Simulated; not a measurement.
# tetragonal SnO monolayer: electron bands

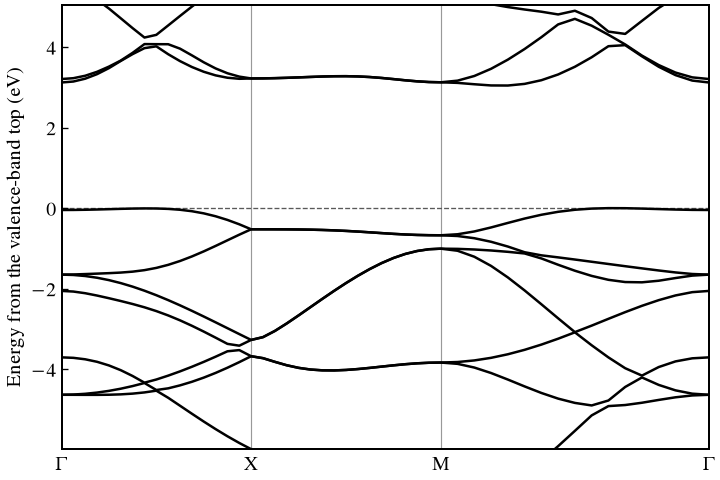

Tetragonal SnO monolayer, a = 3.822 Å in the plane. These bands were calculated with the PBE functional (a plane-wave cutoff of 420 eV and 12 × 12 × 1 k-points). Zero is the top of the valence band.

Along this path the valence-band top lies between Γ and M (about 38 % of the way from Γ) and the conduction-band bottom between M and Γ (about 25 % of the way from M). The gap between them is 3.05 eV and indirect; the smallest vertical gap is 3.17 eV, at Γ. Another maximum, between Γ and X (about 44 % of the way from Γ), lies only 7 meV lower. Gaps from PBE tend to fall short of measured ones, often by a third or more. Spin–orbit coupling is left out.

The run (SCF, bands and DOS, PBE-D3(BJ), SnO, 4 atoms, k-mesh 12×12×1, cutoff 420 eV) took 13 s on 2 threads of Intel Xeon Platinum 8375C at 2.90GHz (Ice Lake), shared host.
